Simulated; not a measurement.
# C2H5N (N-methylmethanimine) at 5 levels

Wanted: a comparison of 5 runs (HF/3-21G, B3LYP/6-31G*, PBE/def2-SVP, CCSDTQ/ANO-RCC-MB) of C2H5N (N-methylmethanimine). 

The calculation is run with an electronic-structure code.

5 further runs of the same task are left out: 2 for a known fault of the program, 2 that didn't finish, 1 set aside as unsound or not needed.

## 1. Starting point

C2H5N: 8 atoms, total charge 0, spin state singlet. SMILES: `C=NC`. Geometry: relaxed at PBE0-D4/def2-TZVP.

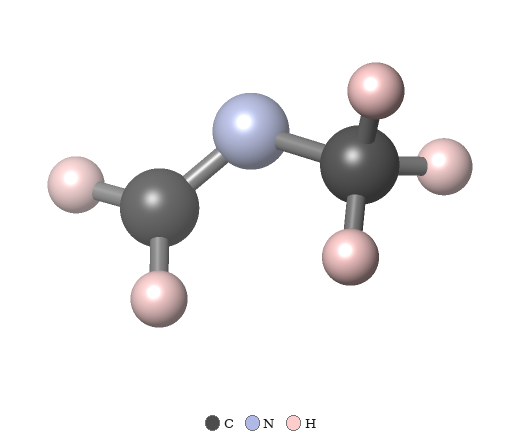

Viewed from a chosen angle; carbon dark grey, nitrogen light blue, hydrogen pink.

## 2. Energy and gradient at HF/3-21G (run 1)

run.yaml

```yaml
crystal:
  periodic: [false, false, false]
  atoms:
    - symbol: C
      position_ang: [-0.710300, 0.748600, -0.789300]
    - symbol: N
      position_ang: [0.446000, 0.313400, -0.558400]
    - symbol: C
      position_ang: [0.623700, -0.564000, 0.568100]
    - symbol: H
      position_ang: [-1.585200, 0.492200, -0.173900]
    - symbol: H
      position_ang: [-0.872600, 1.413800, -1.636900]
    - symbol: H
      position_ang: [-0.302900, -0.759200, 1.127700]
    - symbol: H
      position_ang: [1.036200, -1.514100, 0.218000]
    - symbol: H
      position_ang: [1.365100, -0.130600, 1.244700]
basis:
  gaussian: {orbitals: 3-21G.json}
accuracy: high
hamiltonian: {xc: hf}
output: {forces: true, orbitals: {seedname: orbitals}}
```

The basis set 3-21G is read from a file made from the Basis Set Exchange's data (not shown).

The run is started by

```
$ dft run run.yaml --threads 1 --pin off --max-ram 2610MiB --events-out events.jsonl --progress --plain --runs-dir runs
```

What it wrote:

```text
Warning: RAYON_NUM_THREADS=1 ignored (pool sized by the plan → 1); use --threads N
Functional definition: HF
  name "HF"
  exchange = exact_x
  correlation = 0
886 factors; integrals over basis functions are off by at most 3.0e-9 eV
mean field evaluation 1: about -3599.2022 eV, gradient 2.1e1 eV
mean field evaluation 2: about -3599.1869 eV, gradient 2.0e1 eV
mean field evaluation 4: about -3600.3255 eV, gradient 2.9e0 eV
mean field evaluation 8: about -3600.3563 eV, gradient 4.1e-4 eV
mean field -3600.35634673 eV, -132.3106553333 hartree, gradient 2.7e-8 eV, S^2 0.000000; 0 other end points of the search recorded, 0 dependent functions left out
the calculation of the forces begins
reference -3600.35634673 eV, -132.3106553333 hartree; 12, 12 occupied and 25, 25 virtual orbitals, 886 factors
Total energy: -3600.35634673 eV, -132.3106553333 hartree
Atom 0 at    -0.710300     0.748600    -0.789300 Å, force    -0.158852     0.324913    -0.387234 eV/Å
Atom 1 at     0.446000     0.313400    -0.558400 Å, force    -0.753749     0.547473    -0.509780 eV/Å
Atom 2 at     0.623700    -0.564000     0.568100 Å, force     0.614824    -0.948802     1.087451 eV/Å
Atom 3 at    -1.585200     0.492200    -0.173900 Å, force     0.444613     0.198206    -0.403397 eV/Å
Atom 4 at    -0.872600     1.413800    -1.636900 Å, force    -0.030088    -0.344011     0.475180 eV/Å
Atom 5 at    -0.302900    -0.759200     1.127700 Å, force     0.349964     0.055691    -0.188885 eV/Å
Atom 6 at     1.036200    -1.514100     0.218000 Å, force    -0.184346     0.283874     0.113604 eV/Å
Atom 7 at     1.365100    -0.130600     1.244700 Å, force    -0.282366    -0.117345    -0.186939 eV/Å
Dipole moment:    -0.293056    -0.101310     0.225766 e Å
```

It took 0.46 s on 1 thread of Arm Neoverse V1, shared host.

## 3. Energy and forces at B3LYP/6-31G(d) (spherical functions) (run 2)

job.yaml

```yaml
crystal:
  periodic: [false, false, false]
  atoms:
    - symbol: C
      position_ang: [-0.710300, 0.748600, -0.789300]
    - symbol: N
      position_ang: [0.446000, 0.313400, -0.558400]
    - symbol: C
      position_ang: [0.623700, -0.564000, 0.568100]
    - symbol: H
      position_ang: [-1.585200, 0.492200, -0.173900]
    - symbol: H
      position_ang: [-0.872600, 1.413800, -1.636900]
    - symbol: H
      position_ang: [-0.302900, -0.759200, 1.127700]
    - symbol: H
      position_ang: [1.036200, -1.514100, 0.218000]
    - symbol: H
      position_ang: [1.365100, -0.130600, 1.244700]
basis:
  gaussian: {orbitals: 6-31G_st_-spherical.json}
hamiltonian: {xc: {name: B3LYP}}
accuracy: high
output: {forces: true, orbitals: {seedname: orbitals}}
```

The basis set 6-31G* is read from a file made from the Basis Set Exchange's data (not shown).

The run is started by

```
$ dft run job.yaml --threads 1 --pin off --max-ram 2610MiB --events-out events.jsonl --progress --plain --runs-dir runs
```

What it wrote (excerpt; [...] marks lines left out):

```text
Warning: RAYON_NUM_THREADS=1 ignored (pool sized by the plan → 1); use --threads N
Functional definition: B3LYP
  name "B3LYP"
[...]
1261 factors; integrals over basis functions are off by at most 3.0e-9 eV
[...]
mean field -3644.66809194 eV, -133.9390819340 hartree, gradient 2.4e-8 eV, S^2 0.000000; 0 other end points of the search recorded, 0 dependent functions left out
[...]
reference -3644.66812166 eV, -133.9390830263 hartree; 12, 12 occupied and 40, 40 virtual orbitals, 1261 factors
Total energy: -3644.66812166 eV, -133.9390830263 hartree
Atom 0 at    -0.710300     0.748600    -0.789300 Å, force    -0.525316     0.195631    -0.099586 eV/Å
Atom 1 at     0.446000     0.313400    -0.558400 Å, force     0.635223    -0.015108    -0.180567 eV/Å
Atom 2 at     0.623700    -0.564000     0.568100 Å, force     0.056567    -0.135493     0.166088 eV/Å
Atom 3 at    -1.585200     0.492200    -0.173900 Å, force    -0.126841     0.026952     0.003294 eV/Å
Atom 4 at    -0.872600     1.413800    -1.636900 Å, force    -0.060298     0.060332    -0.061387 eV/Å
Atom 5 at    -0.302900    -0.759200     1.127700 Å, force    -0.080859    -0.058038     0.102209 eV/Å
Atom 6 at     1.036200    -1.514100     0.218000 Å, force     0.032964    -0.115994    -0.022777 eV/Å
Atom 7 at     1.365100    -0.130600     1.244700 Å, force     0.068560     0.041720     0.092726 eV/Å
Dipole moment:    -0.227375    -0.072708     0.167042 e Å
```

Wall time 3.9 s (1 thread of Arm Neoverse V1, shared host); peak memory 0.14 GiB.

Runs 3 to 4 aren't shown in full; the table further down has their settings and results.

## 4. Energy and gradient at CCSDTQ/ANO-RCC-MB (sfX2C) (run 5)

Changes to job.yaml since step 3:

```diff
@@ -5,3 +5,3 @@
       position_ang: [-0.710300, 0.748600, -0.789300]
-    - symbol: N
+    - symbol: "N"
       position_ang: [0.446000, 0.313400, -0.558400]
@@ -20,5 +20,8 @@
 basis:
-  gaussian: {orbitals: 6-31G_st_-spherical.json}
-hamiltonian: {xc: {name: B3LYP}}
-accuracy: high
+  gaussian:
+    orbitals: ANO-RCC-MB.json
+correlation:
+  method: ccsdtq
+  frozen_orbitals: {C: 1, H: 0, "N": 1}
+  diis_vectors: 3
 output: {forces: true, orbitals: {seedname: orbitals}}
```

The basis set ANO-RCC-MB is read from a file made from the Basis Set Exchange's data (not shown).

The run is started by

```
$ dft run job.yaml --threads 1 --pin off --max-ram 2610MiB --events-out events.jsonl --progress --plain --runs-dir runs
```

What it wrote (excerpt; [...] marks lines left out):

```text
Warning: RAYON_NUM_THREADS=1 ignored (pool sized by the plan → 1); use --threads N
Functional definition: HF
  name "HF"
[...]
369 factors; integrals over basis functions are off by at most 3.0e-8 eV
[...]
mean field -3617.22328791 eV, -132.9305039886 hartree, gradient 1.4e-6 eV, S^2 0.000000; 0 other end points of the search recorded, 0 dependent functions left out; unrestricted orbitals would lower it
3 core orbitals not correlated: weight in the atoms' cores, before any rotation towards them, 1.000 or more for the frozen orbitals, at most 0.000 for the correlated occupied ones
reference -3617.22328791 eV, -132.9305039886 hartree; 9, 9 occupied and 8, 8 virtual orbitals, 369 factors
second order -4.50011923 eV of doubles, -0.00000000 eV of singles
cycle   1  -5.20599843 eV  change   -7.1e-1 eV  update   7.2e-2
[...]
cycle  15  -5.69252619 eV  change   -3.2e-7 eV  update   5.2e-7
[...]
Total energy: -3622.91581410 eV, -133.1397004678 hartree
Relativity: scalar
Atom 0 at    -0.710300     0.748600    -0.789300 Å, force    -4.158995     1.259669    -0.415988 eV/Å
Atom 1 at     0.446000     0.313400    -0.558400 Å, force     6.574917    -0.028542    -1.985615 eV/Å
Atom 2 at     0.623700    -0.564000     0.568100 Å, force    -0.297521    -0.593978     0.901038 eV/Å
Atom 3 at    -1.585200     0.492200    -0.173900 Å, force    -2.357261    -0.582179     1.512015 eV/Å
Atom 4 at    -0.872600     1.413800    -1.636900 Å, force    -0.569726     1.930280    -2.427152 eV/Å
Atom 5 at    -0.302900    -0.759200     1.127700 Å, force    -2.222191    -0.509845     1.395490 eV/Å
Atom 6 at     1.036200    -1.514100     0.218000 Å, force     1.073345    -2.598373    -0.870287 eV/Å
Atom 7 at     1.365100    -0.130600     1.244700 Å, force     1.957432     1.122966     1.890499 eV/Å
Dipole moment:    -0.179604    -0.103637     0.194053 e Å
```

It took 48 s on 1 thread of Arm Neoverse V1, shared host; peak memory 0.55 GiB.

## 5. The series

```csv
run,level,Cartesian functions,accuracy,energy (Eh),dipole moment (D),HOMO energy (eV),LUMO energy (eV),wall time
1,HF/3-21G,no,high,-132.310655,1.84,-10.72,4.84,0.46 s
2,B3LYP/6-31G* (spherical functions),no,high,-133.939083,1.40,-6.81,0.02,3.9 s
3,B3LYP/6-31G* (Cartesian functions),yes,high,-133.942042,1.41,-6.82,0.01,3.9 s
4,PBE/def2-SVP,no,high,-133.660499,1.28,-5.59,-1.14,4.2 s
5,CCSDTQ/ANO-RCC-MB (sfX2C),no,medium,-133.139700,1.36,-11.83,4.92,48 s
```

## 6. What came out

```
                                          quantity          value
                               run 5: total energy  -133.13970 Eh
         run 5: dipole moment (correlated density)         1.36 D
        run 5: HOMO energy (Hartree–Fock orbitals)      -11.83 eV
        run 5: LUMO energy (Hartree–Fock orbitals)        4.92 eV
      run 5: HOMO–LUMO gap (Hartree–Fock orbitals)       16.75 eV
run 5: correlation energy (3 core orbitals frozen)     -209.2 mEh
                              run 5: T1 diagnostic          0.005
                   run 5: largest force on an atom     6.868 eV/Å
```

**Reading.** The dipole moment (its size) runs from 1.28 D (PBE/def2-SVP) to 1.84 D (HF/3-21G). The two ends differ in method and basis. Over runs 1, 2, 3, 4 the HOMO–LUMO gap runs from 4.45 eV (PBE/def2-SVP) to 15.55 eV (HF/3-21G). Totals of different functionals can't be ranked against each other. In run 5 the log says that unrestricted orbitals would lower the reference, so the values rest on an unstable closed-shell determinant (other closed-shell runs at this shape may share the fault). In run 5 the basis is minimal, so the values are rough. All runs together took 61 s, the longest 48 s.
